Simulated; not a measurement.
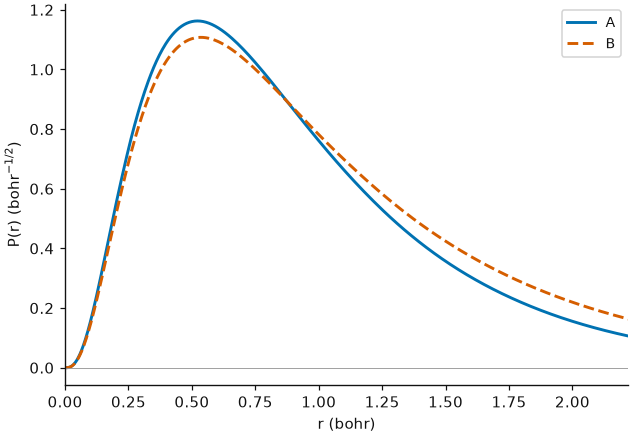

Ga⁺ (Z = 31, 30 electrons) was computed in two configurations: [Ar] 3d10 4s1 4p1 (high spin); [Ar] 3d8 4s1 4p3 (high spin). Method: scalar-relativistic Kohn-Sham, SCAN, spin-polarised, spherical densities, finite nucleus; computed with the in-house radial solver.

The plot shows P(r) = r R(r) of the 3d down orbital in both runs (large components where relativistic).

Assign A and B.

Answer. A is [Ar] 3d8 4s1 4p3 (high spin) (⟨r⟩ = 0.726 bohr, eigenvalue −45.9 eV); B is [Ar] 3d10 4s1 4p1 (high spin) (⟨r⟩ = 0.792 bohr, eigenvalue −29.3 eV). The orbital is smaller where the other electrons screen the nucleus less.

Of two timed runs behind this, the shorter took 0.22 s of wall time and the longer 0.34 s, on one thread (processor not recorded).
